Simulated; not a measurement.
**Sc2As3Rh: density, localisation and related maps**

Input file:

```
crystal:
  lattice:
    - [3.8739997394, -0.0088801225, 0.0092587361]
    - [-1.9446902813, 3.3524360187, 0.0003148242]
    - [0.019904953, 0.0122736623, 8.3139530774]
  atoms:
    - { symbol: Sc, position: [0.6622615952, 0.3216335421, 0.688662185] }
    - { symbol: Sc, position: [0.3340787301, 0.670263972, 0.3097871698] }
    - { symbol: As, position: [0.6663508264, 0.3394979472, 0.1305293197] }
    - { symbol: As, position: [0.3429408134, 0.679880662, 0.8622202779] }
    - { symbol: As, position: [-0.011614062, -0.0157691965, 0.4968230017] }
    - { symbol: Rh, position: [0.0135379628, -0.0029389726, -0.0019501073] }
kpoints:
  mp_grid: { grid: [6, 6, 2] }
hamiltonian:
  xc: pbesol
scf:
  occupations: { method: fermi_dirac, width: 0.05 }
relax:
  f_tol: 0.01
  cell: {}
  max_steps: 120
output:
  write_density: true
  write_potential: true
  elf: true
  volumetric_format: npy
```

Run with:

```sh
dft run input.yaml --threads 2 --pin off --max-ram 2211MiB --backend cpu --events-out ev --progress --plain --runs-dir out
```

Below, planes, directions and counts refer to the conventional cell (a = 3.87 Å, b = 3.87 Å, c = 8.35 Å, α = 90.01°, β = 90.00°, γ = 120.00°).

The fields are those of the run's last geometry, not of the input's.

Space group P-3m1 (the run itself found P1); a cell that goes back to a database of computed crystals (as listed there, or changed since), not necessarily the ambient phase; started from the Eu2H3Cl-164 prototype, which need not be the ambient phase; changed on purpose from its base cell (shaken); computed without spin polarisation.

Level of theory: DFT, PBEsol, plane waves, PAW.

The density is the valence pseudo-density of a PAW calculation; it isn't the true density close to the nuclei.

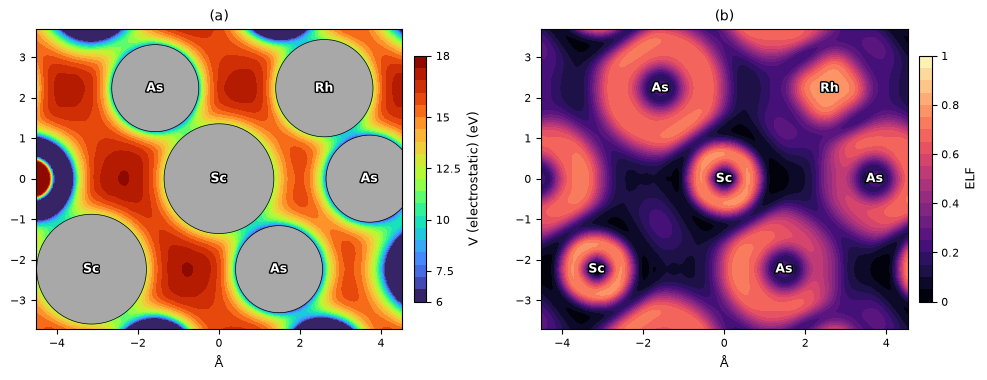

Figure 1. (a) electrostatic potential energy of an electron; (b) electron localisation function on the (110) plane of the conventional cell. Grey discs cover the atomic cores in the potential map.

Describe what can be read from this map.

Answer.
- Atoms in the plane: Sc, As and Rh.
- As–Rh (2.50 Å): the ELF is about 0.40 at the midpoint.
- Sc–As (2.68 Å): the ELF is about 0.35 at the midpoint.
- Sc–As (2.73 Å): the ELF is about 0.45 at the midpoint.
- The features right at Sc and Rh lie inside the PAW spheres, where the map follows smoothed inner orbitals and isn't to be read closely.
- Outside the cores the potential energy rises away from the atoms and is highest about 2.3 Å from the nearest atoms; its zero is arbitrary.

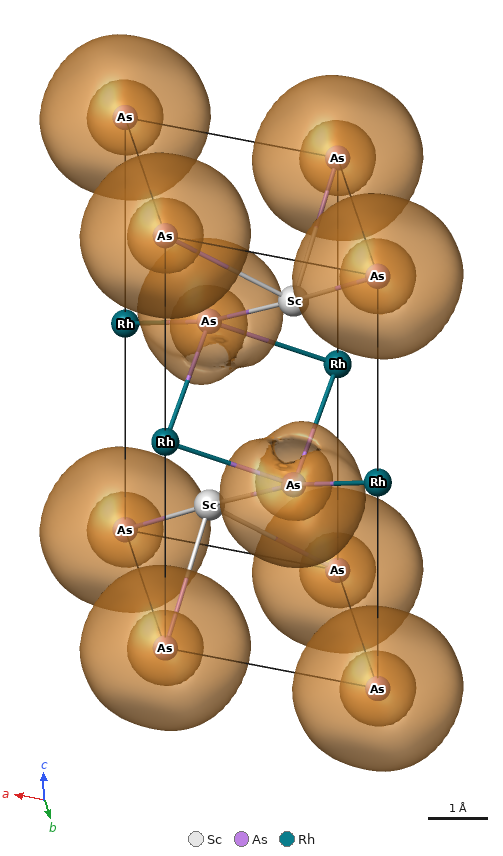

Figure 2. Isosurface of the electron localisation function at 0.55 (orange), seen at an oblique angle. Core shells and regions of very low density are left out. Sticks mark near contacts.

Identify the bonds, lone pairs and shells in this picture.

Answer. At this value the surface marks out three regions wrapped around As (the valence shell of each), counted in one cell of 6 atoms. Any copies at cell faces, edges or corners count once.

Time and hardware: the PBEsol relaxation behind this (6 atoms in its input) took 72 s on 2 threads of Arm Neoverse V1, with a peak memory of 0.51 GiB. The host was shared with other jobs. The program was a development build.
